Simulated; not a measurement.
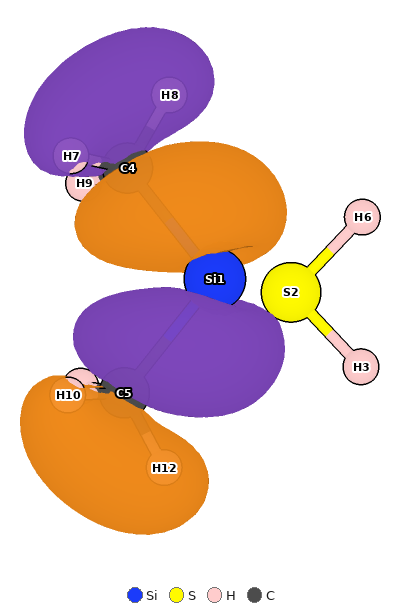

Figure. C$_{2}$H$_{6}$Si···H$_{2}$S. The HOMO−1 at ±0.08 Å⁻³ᐟ² (orange and purple are the two phases), seen at a tilt.

The product side of a reaction path; geometry: PBE0-D4/def2-TZVP.

The calculation used an electronic-structure code, RKS PBE0-D4/def2-TZVPP.

```xyz
12

Si   -0.3872   -0.2186    0.9369
S     1.3083   -1.5134   -0.3857
H     0.7781   -2.7374   -0.2217
C     0.6205    1.3893    0.6253
C    -1.5207   -0.1455   -0.6147
H     2.2019   -1.7082    0.5990
H    -0.0305    2.2119    0.9492
H     1.5193    1.4507    1.2454
H     0.8901    1.5857   -0.4173
H    -2.3093    0.5777   -0.3695
H    -1.0420    0.2021   -1.5358
H    -2.0284   -1.0940   -0.8110
```

**Where does this orbital lie, and at what energy?**

Its weight (Hirshfeld) is mainly on C4 (about 25 %), C5 (about 25 %) and Si1 (about 25 %). Its energy is −7.91 eV.

The PBE0-D4/def2-TZVPP run behind this (12 atoms in its input) needed 1.2 s (wall time) on 4 threads of AMD EPYC 9R45. The host was shared with other jobs. The program was a development build.
